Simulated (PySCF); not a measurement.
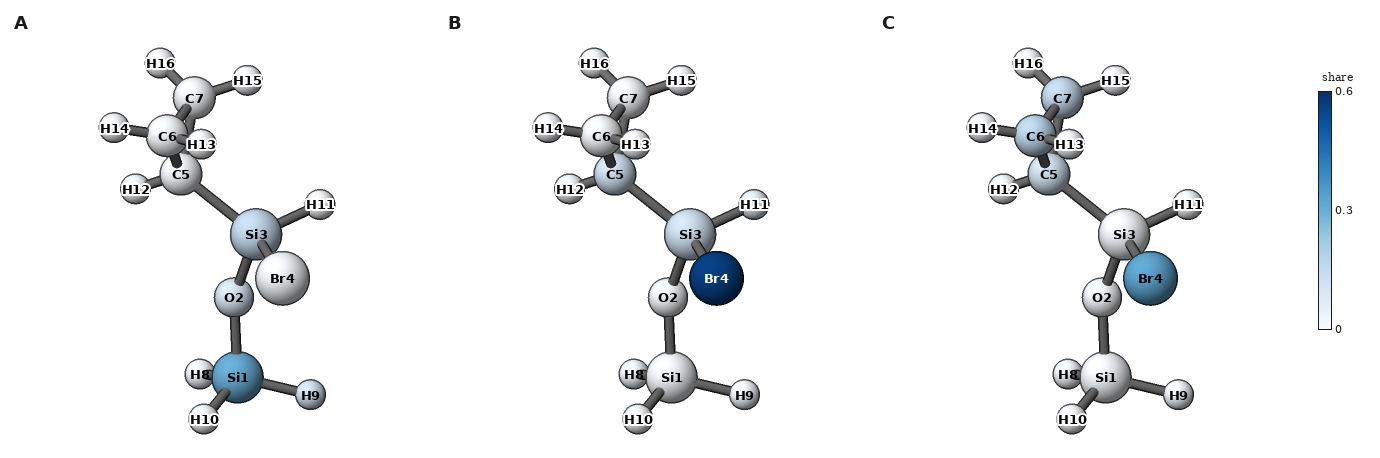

Each panel colours the atoms by their Löwdin share in one orbital (up to four of the largest shares; other atoms are shown as zero). The computed structure is the end point of a GFN2-xTB optimisation. No frequency run is at hand to confirm it as a minimum. Method: CAM-B3LYP/def2-SVPD (PySCF 2.14.0).

The panels show the HOMO−2, HOMO, LUMO, in some order. Which is which?

A: LUMO, 0.83 eV; Si1 0.30, Si3 0.15, H9 0.11, O2 0.09
B: HOMO, −9.44 eV; Br4 0.56, Si3 0.11, C5 0.11, H11 0.06
C: HOMO−2, −9.93 eV; Br4 0.32, C6 0.16, C7 0.15, C5 0.10

The geometry is semi-empirical. Around Br, Si such bond lengths and angles can be off by a tenth of an ångström or more and by several degrees, and values that hang on the shape move with them.

Cost: the TDDFT CAM-B3LYP/def2-SVPD run behind this (16 atoms in its input) took 2 min of wall time on one thread of Arm Neoverse N1, with a peak memory of 1.2 GiB. The host was shared, so the time is rough.
